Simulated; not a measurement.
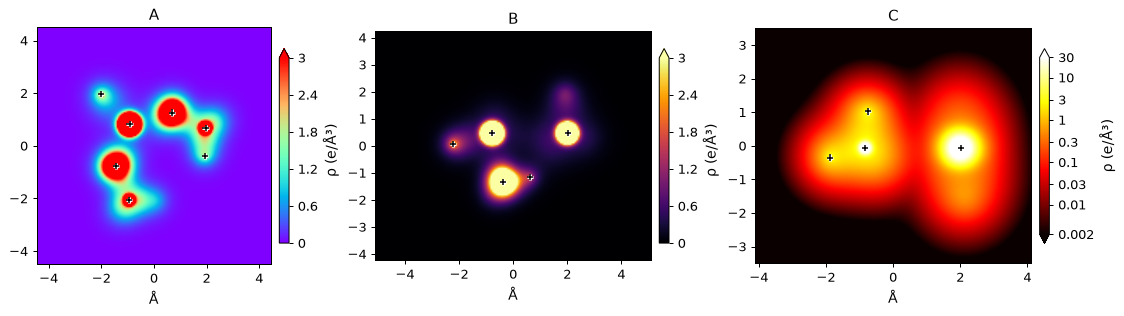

The electron density of 3 systems, each on a plane through atoms (crosses mark nuclei in the plane).

The calculation used an electronic-structure code, RKS PBE0-D4/def2-TZVPP.

System 1: C$_{2}$H$_{7}$AlO$_{2}$, the plane of atoms Al1, O4 and C5. The reactant side of a reaction path; geometry: PBE0-D4/def2-TZVP; a saddle point, not a minimum.

```yaml
atoms:
  - { symbol: Al, position_ang: [-0.7222, -0.8689, -1.0959] }
  - { symbol: O, position_ang: [0.2910, -1.6465, -0.0053] }
  - { symbol: C, position_ang: [1.0902, -1.3646, 1.1010] }
  - { symbol: O, position_ang: [-1.0071, 0.7863, -1.0799] }
  - { symbol: C, position_ang: [-0.6192, 1.9312, -0.3865] }
  - { symbol: H, position_ang: [0.2357, 1.7549, 0.2780] }
  - { symbol: H, position_ang: [-1.4403, -1.7330, -2.1849] }
  - { symbol: H, position_ang: [2.1510, -1.4267, 0.8344] }
  - { symbol: H, position_ang: [0.9043, -0.3654, 1.5140] }
  - { symbol: H, position_ang: [0.9019, -2.0956, 1.8943] }
  - { symbol: H, position_ang: [-0.3380, 2.7195, -1.0926] }
  - { symbol: H, position_ang: [-1.4473, 2.3087, 0.2234] }
```

System 2: CH$_{7}$OSi···H$_{3}$Si, the plane of atoms H4, Si1 and O7. A transition-state structure; geometry: PBE0-D4/def2-TZVP.

```json
{"atom": "Si", "x (Å)": "0.3359", "y (Å)": "-1.0239", "z (Å)": "0.1060"}
{"atom": "Si", "x (Å)": "-0.4548", "y (Å)": "1.4654", "z (Å)": "1.1074"}
{"atom": "H", "x (Å)": "-0.1772", "y (Å)": "-1.4809", "z (Å)": "1.4198"}
{"atom": "H", "x (Å)": "1.1415", "y (Å)": "-2.2086", "z (Å)": "-0.3625"}
{"atom": "C", "x (Å)": "-0.8725", "y (Å)": "-0.7664", "z (Å)": "-1.2970"}
{"atom": "H", "x (Å)": "1.4430", "y (Å)": "0.8240", "z (Å)": "0.3033"}
{"atom": "O", "x (Å)": "1.9336", "y (Å)": "-0.0695", "z (Å)": "0.1107"}
{"atom": "H", "x (Å)": "-0.0480", "y (Å)": "1.9828", "z (Å)": "2.4551"}
{"atom": "H", "x (Å)": "-1.8159", "y (Å)": "0.8743", "z (Å)": "1.3205"}
{"atom": "H", "x (Å)": "-0.7117", "y (Å)": "2.6917", "z (Å)": "0.2771"}
{"atom": "H", "x (Å)": "-1.1951", "y (Å)": "-1.7396", "z (Å)": "-1.6787"}
{"atom": "H", "x (Å)": "-0.3775", "y (Å)": "-0.2392", "z (Å)": "-2.1175"}
{"atom": "H", "x (Å)": "-1.7446", "y (Å)": "-0.1837", "z (Å)": "-1.0007"}
{"atom": "H", "x (Å)": "2.5432", "y (Å)": "-0.1261", "z (Å)": "-0.6432"}
```

System 3: FGaH$_{2}$···CH$_{4}$···HF, the plane of atoms H10, C2 and H11. The product side of a reaction path; geometry: PBE0-D4/def2-TZVP; a saddle point, not a minimum.

```xyz
11

Ga   -1.5837   -0.2079   -0.2837
C     1.1732    0.2484   -0.8585
H    -1.6888   -1.2257   -1.4481
H    -1.9452    1.2847   -0.0779
H    -0.1164   -0.3269    2.2442
F    -1.1799   -1.0258    1.2644
H     0.9812    0.3247    0.2151
F     0.5656    0.2050    2.6161
H     0.4459    0.8128   -1.4521
H     1.2016   -0.7930   -1.1767
H     2.1465    0.7039   -1.0427
```

Q: Which map belongs to which system?

A: Panel A is system 1, C$_{2}$H$_{7}$AlO$_{2}$: the plane holds Al, O, C and H. C–O (1.39 Å): ρ is about 2.1 e/Å³ halfway, with its minimum of 1.8 e/Å³ about 0.5 Å from C. Panel B is system 2, CH$_{7}$OSi···H$_{3}$Si: the plane holds Si, H and O. Si2···H6 (2.16 Å): the density falls to about 0.3 e/Å³ on the way. Panel C is system 3, FGaH$_{2}$···CH$_{4}$···HF: the plane holds Ga, C and H.

Timing: 3 timed runs behind this (PBE0-D4/def2-TZVPP; inputs of 11 to 14 atoms) needed 1.4 to 1.8 s of wall time each, on 8 threads of Arm Neoverse V2. Launch command: `dft run in.yaml --threads 8 --pin off --events-out ev --progress --plain --max-ram 19148MiB`. The hosts were shared with other jobs. The program was a development build.
